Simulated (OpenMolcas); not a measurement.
Run report: GeSiH$_{3}$ClO, excited-state calculation (part 1 of 4)

- system: GeSiH$_{3}$ClO
- method: CASPT2/ANO-RCC-VDZP, DKH2 (OpenMolcas 26.06)

The geometry comes from this level: PBE0-D4/def2-TZVP.

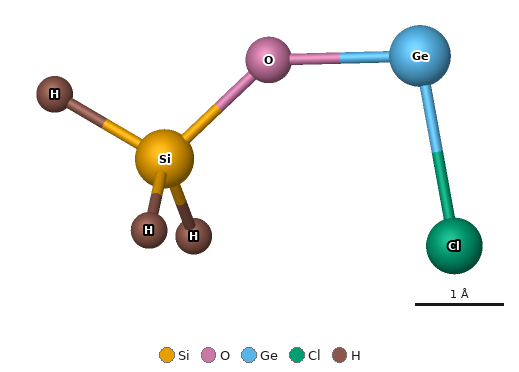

Figure 1. The input geometry (ball-and-stick view, seen at a tilt). Sticks mark near contacts. Bond lengths as drawn: Cl–Ge 2.21 Å, Ge–O 1.77 Å, H–Si 1.48 Å and O–Si 1.66 Å.

Input
```
* ClGeH3OSi CASPT2
&gateway
coord = struct.xyz
basis = ANO-RCC-VDZP
group = NoSym
ricd
&seward
&rasscf
fileorb = $CurrDir/step2.RasOrb
spin = 1
nactel = 2 0 0
inactive = 36
ras2 = 2
ciroot = 3 3 1
noqune
orblisting = NoCore
orbappear = Compact
&caspt2
rmultistate = all
imaginary = 0.2
```

File struct.xyz
```
7

Si     0.184400     0.664200    -0.614200
O      0.434500    -0.959500    -0.413800
Ge     0.076600    -2.215900     0.776900
Cl    -0.991800    -0.995100     2.277600
H      0.795900     1.045400    -1.911300
H     -1.268900     0.965100    -0.643300
H      0.830700     1.427800     0.482400
```

Command:
```bash
export MOLCAS_MEM=1860
pymolcas step4.inp > step4.log
```

Log
```
--- Start Module: gateway ---

                                              &GATEWAY

                       available to each process: 1.9 GB of memory, 1 thread

++    Symmetry information:
      ---------------------

                    Character Table for C1

                             E
                    a        1  x, y, xy, Rz, z, xz, Ry, yz, Rx, I
--

++    Basis set information:
      ----------------------

      Basis set label: SI.ANO-RCC...4S3P1D.

      Electronic valence basis set:
      ------------------
      Associated Effective Charge  14.000000 au
      Associated Actual Charge     14.000000 au
      Nuclear Model: Point charge

      Shell  nPrim  nBasis  Cartesian Spherical Contaminant
         s      17       4        X
         p      12       3        X
         d       5       1                 X

      Basis set label: O.ANO-RCC...3S2P1D.

      Electronic valence basis set:
      ------------------
      Associated Effective Charge   8.000000 au
      Associated Actual Charge      8.000000 au
      Nuclear Model: Point charge

      Shell  nPrim  nBasis  Cartesian Spherical Contaminant
         s      14       3        X
         p       9       2        X
         d       4       1                 X

      Basis set label: GE.ANO-RCC...5S4P2D.

      Electronic valence basis set:
      ------------------
      Associated Effective Charge  32.000000 au
      Associated Actual Charge     32.000000 au
      Nuclear Model: Point charge

      Shell  nPrim  nBasis  Cartesian Spherical Contaminant
         s      20       5        X
         p      17       4        X
         d      11       2                 X

      Basis set label: CL.ANO-RCC...4S3P1D.

      Electronic valence basis set:
      ------------------
      Associated Effective Charge  17.000000 au
      Associated Actual Charge     17.000000 au
      Nuclear Model: Point charge

      Shell  nPrim  nBasis  Cartesian Spherical Contaminant
         s      17       4        X
         p      12       3        X
         d       5       1                 X

      Basis set label: H.ANO-RCC...2S1P.

      Electronic valence basis set:
      ------------------
      Associated Effective Charge   1.000000 au
      Associated Actual Charge      1.000000 au
      Nuclear Model: Point charge

      Shell  nPrim  nBasis  Cartesian Spherical Contaminant
         s       8       2        X
         p       4       1        X
--

++    Molecular structure info:
      -------------------------

                    ************************************************
                    **** Cartesian Coordinates / bohr, angstrom ****
                    ************************************************

     Center  Label                x              y              z                     x              y              z
        1      SI1              0.348465       1.255156      -1.160670              0.184400       0.664200      -0.614200
        2      O2               0.821086      -1.813192      -0.781969              0.434500      -0.959500      -0.413800
        3      GE3              0.144753      -4.187444       1.468128              0.076600      -2.215900       0.776900
        4      CL4             -1.874230      -1.880466       4.304040             -0.991800      -0.995100       2.277600
        5      H5               1.504033       1.975520      -3.611834              0.795900       1.045400      -1.911300
        6      H6              -2.397873       1.823775      -1.215661             -1.268900       0.965100      -0.643300
        7      H7               1.569795       2.698151       0.911604              0.830700       1.427800       0.482400

                    ***************************************
                    *    InterNuclear Distances / bohr    *
                    ***************************************

               1 SI1           2 O2            3 GE3           4 CL4           5 H5            6 H6
    1 SI1      0.000000
    2 O2       3.127546        0.000000
    3 GE3      6.047642        3.340275        0.000000
    4 CL4      6.680985        5.756452        4.176223        0.000000
    5 H5       2.804009        4.777959        8.101591        9.430925        0.000000
    6 H6       2.805125        4.876199        7.057083        6.668036        4.581435        0.000000
    7 H7       2.805031        4.876574        7.053502        6.658354        4.581267        4.586086

               7 H7
    7 H7       0.000000

                    *******************************************
                    *    InterNuclear Distances / angstrom    *
                    *******************************************

               1 SI1           2 O2            3 GE3           4 CL4           5 H5            6 H6
    1 SI1      0.000000
    2 O2       1.655026        0.000000
    3 GE3      3.200274        1.767597        0.000000
    4 CL4      3.535425        3.046183        2.209962        0.000000
    5 H5       1.483817        2.528387        4.287177        4.990631        0.000000
    6 H6       1.484408        2.580373        3.734448        3.528573        2.424391        0.000000
    7 H7       1.484359        2.580572        3.732552        3.523449        2.424302        2.426852

               7 H7
    7 H7       0.000000

                    **************************************
                    *    Valence Bond Angles / degree    *
                    **************************************
                          Atom centers                 Phi
                      5 H5       1 SI1      6 H6       109.53
                      5 H5       1 SI1      7 H7       109.52
                      6 H6       1 SI1      7 H7       109.66
--

            Nuclear Potential Energy            416.55119769 au

--- Stop Module: gateway /rc=_RC_ALL_IS_WELL_ ---
--- Module gateway spent 4 seconds ---

--- Start Module: seward ---

                                              &SEWARD

                       available to each process: 1.9 GB of memory, 1 thread

               SEWARD will generate:
                  Multipole Moment integrals up to order  2
                  Kinetic Energy integrals
                  Nuclear Attraction integrals (point charge)
                  One-Electron Hamiltonian integrals
                  Velocity integrals
                  Relativistic Douglas-Kroll-Hess integrals:
                    - Parametrization         : EXP
                    - DKH order of Hamiltonian: 2
                    - DKH order of Properties : 0
                         - multipole moment operators
                         - electric potential operators
                         - contact operators
                  Orbital angular momentum around ( -0.2006  -2.3263   1.3478 )
                  Velocity quadrupole around ( -0.2006  -2.3263   1.3478 )
                  Atomic mean-field integrals
                  RI decomposed two-electron repulsion integrals stored Cholesky style
                   - acCD auxiliary basis
                   - CD Threshold:   1.00E-04

                   Integrals are discarded if absolute value <: 1.00E-14
                   Integral cutoff threshold is set to       <: 1.00E-16

            Nuclear Potential Energy            416.55119769 au

      Basis set specifications :
      Symmetry species         a
      Basis functions           92

--- Stop Module: seward /rc=_RC_ALL_IS_WELL_ ---
--- Module seward spent 4 seconds ---

--- Start Module: rasscf ---

                                              &RASSCF

                       available to each process: 1.9 GB of memory, 1 thread

      Header of the ONEINT file:
      --------------------------

      OrdInt status: non-squared

      Cartesian coordinates in angstrom:
      -----------------------------------------------------
      No.  Label        X            Y            Z
      -----------------------------------------------------
       1   SI1        0.18440000   0.66420000  -0.61420000
       2   O2         0.43450000  -0.95950000  -0.41380000
       3   GE3        0.07660000  -2.21590000   0.77690000
       4   CL4       -0.99180000  -0.99510000   2.27760000
       5   H5         0.79590000   1.04540000  -1.91130000
       6   H6        -1.26890000   0.96510000  -0.64330000
       7   H7         0.83070000   1.42780000   0.48240000
      -----------------------------------------------------
      Nuclear repulsion energy =  416.55119769

++    Wave function specifications:
      -----------------------------

      Number of closed shell electrons          72
      Number of electrons in active shells       2
      Max number of holes in RAS1 space          0
      Max nr of electrons in RAS3 space          0
      Number of inactive orbitals               36
      Number of active orbitals                  2
      Number of secondary orbitals              54
      Spin quantum number                      0.0
      State symmetry                             1
--

++    Orbital specifications:
      -----------------------

      Symmetry species                           1
                                                 a
      Frozen orbitals                            0
      Inactive orbitals                         36
      Active orbitals                            2
      RAS1 orbitals                              0
      RAS2 orbitals                              2
      RAS3 orbitals                              0
      Secondary orbitals                        54
      Deleted orbitals                           0
      Number of basis functions                 92
--

++    CI expansion specifications:
      ----------------------------

      Number of CSFs                             3
      Number of spin combinations                3
      Number of determinants                     4
      Number of root(s) required                 3
      Root chosen for geometry opt.              3
      CI roots used                              1     2     3
      weights                                0.333 0.333 0.333
      highest root included in the CI            3
      max. size of the explicit Hamiltonian      3
--

++    Optimization specifications:
      ----------------------------

      RASSCF algorithm: LK RI/DF
      Maximum number of macro iterations       200
      Maximum number of SX iterations          100
      Threshold for RASSCF energy            1.000E-08
      Threshold for max MO rotation          1.000E-01
      Threshold for max BLB element          1.000E-04
      Level shift parameter                  5.000E-01
--

      The MO-coefficients are taken from the file:
      step2.RasOrb
      Title: RASSCF average (pseudo-natural) orbitals

      Total molecular charge    0.00

      ************************************************************************************************************************
      *                                            Wave function control section                                             *
      ************************************************************************************************************************

                                         RASSCF iterations: Energy and convergence statistics
                                         ----------------------------------------------------

          iter iter root      energy       change     param      element    value   shift minimum  type update hh:mm:ss
 Nr of preliminary CI iterations:   1
      Total energies have been shifted. Add                -2000.00 au
        1   1    3    0  -924.11176604    0.00E+00  -1.13E-05   29  37 1 -8.51E-06   0.25   0.00    SX    NO    0:00:00
        2   1    3    0  -924.11176604   -4.80E-10   6.91E-06   29  37 1 -5.22E-06   0.25   0.00    SX    NO    0:00:00
        3   1    3    0  -924.11176604   -2.13E-10   4.49E-06   29  37 1 -3.40E-06   0.25   0.00    SX    NO    0:00:00
        4   1    3    0  -924.11176604   -7.64E-11   3.39E-06   29  37 1 -2.14E-06   0.25   0.00    SX    NO    0:00:00
      Convergence after  4 iterations
        5   1    3    0  -924.11176604   -4.64E-11   3.39E-06   36  37 1 -1.57E-06   0.25   0.00    SX    NO    0:00:00

      ************************************************************************************************************************
                                                      Wave function printout:
                       occupation of active orbitals, and spin coupling of open shells (u,d: Spin up or down)
      ************************************************************************************************************************

      Note: transformation to natural orbitals
      has been made, which may change the order of the CSFs.

      printout of CI-coefficients larger than  0.05 for root  1
      energy=   -2924.296059
      conf/sym  11     Coeff  Weight
             1  20   0.48047 0.23085
             2  ud   0.77146 0.59515
             3  02   0.41713 0.17400

      printout of CI-coefficients larger than  0.05 for root  2
      energy=   -2924.113169
      conf/sym  11     Coeff  Weight
             1  20  -0.70592 0.49832
             2  ud   0.05796 0.00336
             3  02   0.70592 0.49832

      printout of CI-coefficients larger than  0.05 for root  3
      energy=   -2923.926070
      conf/sym  11     Coeff  Weight
             1  20   0.52041 0.27083
             2  ud  -0.63364 0.40149
             3  02   0.57243 0.32768

      Natural orbitals and occupation numbers for root  1
      sym 1:   1.980941   0.019059

      Natural orbitals and occupation numbers for root  2
      sym 1:   0.999996   1.000004

      Natural orbitals and occupation numbers for root  3
      sym 1:   0.019059   1.980941

      ************************************************************************************************************************
      *                                                    Final results                                                     *
      ************************************************************************************************************************

++    Final optimization conditions:
      ------------------------------

      Average CI energy                           -2924.11176604
      RASSCF energy for state  3                  -2923.92607049
      Super-CI energy                                -0.00000000
      RASSCF energy change                           -0.00000000
      Max change in MO coefficients              -3.540E-06
      Max non-diagonal density matrix element     3.392E-06
      Maximum BLB matrix element                 -1.573E-06
      (orbital pair  36,  37 in symmetry   1)
      Norm of electronic gradient            9.989E-02
--

      Final state energy(ies):
      ------------------------

::    RASSCF root number  1 Total energy:  -2924.29605909
::    RASSCF root number  2 Total energy:  -2924.11316852
::    RASSCF root number  3 Total energy:  -2923.92607049

++    Molecular orbitals:
      -------------------

      Pseudonatural active orbitals and approximate occupation numbers

      MOLECULAR ORBITALS FOR SYMMETRY SPECIES 1: a

      INDEX  ENERGY  OCCUPATION COEFFICIENTS ...
          1 -410.8483    2.0000
                33 GE3    1s     ( 1.0000)
          2 -105.2301    2.0000
                60 CL4    1s     ( 1.0000)
          3  -68.9715    2.0000
                 1 SI1    1s     ( 1.0000)
          4  -53.4893    2.0000
                34 GE3    2s     ( 1.0000)
          5  -46.5869    2.0000
                38 GE3    2px    (-0.4396)  42 GE3    2py    ( 0.7297)  46 GE3    2pz    ( 0.5237)
          6  -46.5867    2.0000
                38 GE3    2px    ( 0.8663)  42 GE3    2py    ( 0.1907)  46 GE3    2pz    ( 0.4616)
          7  -46.5857    2.0000
                38 GE3    2px    ( 0.2370)  42 GE3    2py    ( 0.6566)  46 GE3    2pz    (-0.7160)
          8  -20.5763    2.0000
                19 O2     1s     ( 1.0000)
          9  -10.6498    2.0000
                61 CL4    2s     ( 0.9996)
         10   -8.0524    2.0000
                64 CL4    2px    (-0.4610)  67 CL4    2py    ( 0.6610)  70 CL4    2pz    ( 0.5921)
         11   -8.0490    2.0000
                64 CL4    2px    ( 0.1920)  67 CL4    2py    ( 0.7257)  70 CL4    2pz    (-0.6606)
         12   -8.0487    2.0000
                64 CL4    2px    ( 0.8664)  67 CL4    2py    ( 0.1909)  70 CL4    2pz    ( 0.4615)
         13   -7.4688    2.0000
                35 GE3    3s     ( 0.9997)
         14   -6.1788    2.0000
                 2 SI1    2s     ( 0.9990)
         15   -5.2797    2.0000
                39 GE3    3px    (-0.4690)  43 GE3    3py    ( 0.6283)  47 GE3    3pz    ( 0.6206)
         16   -5.2771    2.0000
                39 GE3    3px    ( 0.1717)  43 GE3    3py    ( 0.7541)  47 GE3    3pz    (-0.6337)
         17   -5.2749    2.0000
                39 GE3    3px    ( 0.8663)  43 GE3    3py    ( 0.1907)  47 GE3    3pz    ( 0.4616)
         18   -4.2585    2.0000
                 5 SI1    2px    (-0.1600)   8 SI1    2py    ( 0.9813)  11 SI1    2pz    (-0.1042)
         19   -4.2572    2.0000
                 5 SI1    2px    (-0.4719)  11 SI1    2pz    ( 0.8810)
         20   -4.2570    2.0000
                 5 SI1    2px    ( 0.8665)   8 SI1    2py    ( 0.1902)  11 SI1    2pz    ( 0.4605)
         21   -1.6776    2.0000
                50 GE3    3d2-   (-0.4115)  52 GE3    3d1-   ( 0.8681)  56 GE3    3d1+   (-0.1404)  58 GE3    3d2+   ( 0.1987)

         22   -1.6707    2.0000
                50 GE3    3d2-   (-0.2165)  54 GE3    3d0    (-0.6906)  56 GE3    3d1+   ( 0.4519)  58 GE3    3d2+   (-0.5168)

         23   -1.6679    2.0000
                50 GE3    3d2-   ( 0.4698)  52 GE3    3d1-   ( 0.4133)  54 GE3    3d0    ( 0.4849)  56 GE3    3d1+   ( 0.3107)
                58 GE3    3d2+   (-0.5259)
         24   -1.6669    2.0000
                50 GE3    3d2-   ( 0.3230)  52 GE3    3d1-   ( 0.1015)  54 GE3    3d0    (-0.1324)  56 GE3    3d1+   ( 0.6704)
                58 GE3    3d2+   ( 0.6424)
         25   -1.6654    2.0000
                50 GE3    3d2-   (-0.6757)  52 GE3    3d1-   (-0.2182)  54 GE3    3d0    ( 0.5173)  56 GE3    3d1+   ( 0.4766)
```

The OpenMolcas run behind this (7 atoms in its input) needed 19 s on one thread of AMD EPYC 7R43 (Zen 3). The host was shared with other jobs.
